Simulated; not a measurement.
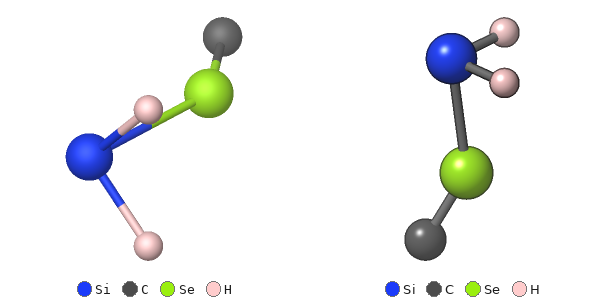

The same structure drawn twice, from different directions.

The computed structure is the end point of a PBE0-D4/def2-TZVP optimisation. No frequency run is at hand to confirm it as a minimum.

Identify the structure.

Formula CH2SeSi. The point group is Cs. Coordination: 1 Si trigonal pyramidal; 1 Se bent.

The parts below concern this one geometry. Atoms keep their numbers from picture to picture.

## Geometry

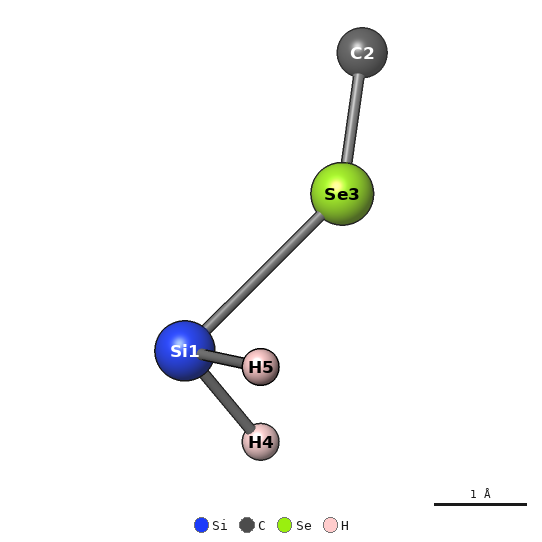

The atoms are numbered. No frequency run is at hand to confirm it as a minimum.

Estimate the angles Se3–Si1–H4, H4–Si1–H5, Si1–Se3–C2.

| angle | degrees |
| --- | --- |
| Se3–Si1–H4 | 86.1 |
| H4–Si1–H5 | 93.3 |
| Si1–Se3–C2 | 144.5 |

## Dipole moment

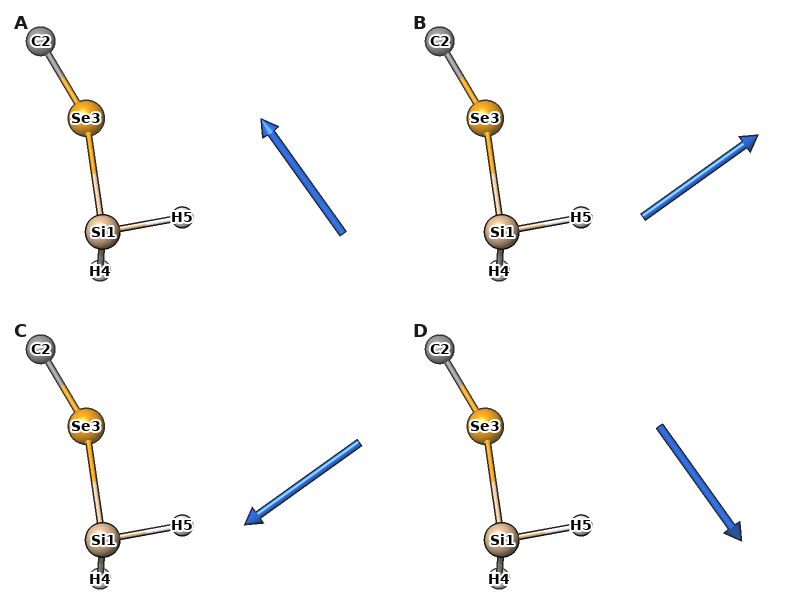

The same molecule four times, each with an arrow. No frequency run is at hand to confirm it as a minimum. Properties computed with RKS PBE0-D4/def2-TZVP.

Which arrow points along the dipole moment, from the negative to the positive end?

D. The dipole moment is 1.31 D; it points from the side of C2 to the side of H4, H5 (the outermost atoms at the two ends).

## Electronic properties

No frequency run is at hand to confirm it as a minimum. Properties computed with RKS PBE0-D4/def2-TZVPP.

What is the HOMO energy (Kohn–Sham orbital)?

−6.90 eV.

Estimate the LUMO energy (Kohn–Sham orbital).

−3.65 eV.

## Charges

The questions are on Mulliken charges. No frequency run is at hand to confirm it as a minimum. Method: RKS PBE0-D4/def2-TZVP.

List the Mulliken charges.

| atom | value (e) |
| --- | --- |
| Si1 | −0.13 |
| C2 | −0.13 |
| Se3 | 0.25 |
| H4 | 0.00 |
| H5 | 0.00 |

Mulliken values depend strongly on the basis set and can even reverse the polarity of a bond.

Wall-clock times with 5 atoms in the input: PBE0-D4/def2-TZVPP, 0.85 s; PBE0-D4/def2-TZVP, 6 s. They ran on 2 threads of AMD EPYC 9R45. Launch command: `dft run in.yaml --threads 2 --pin off --events-out ev --progress --plain --max-ram 4352MiB`. Each time covers all that its run computed. The hosts were shared, and the program was a development build.
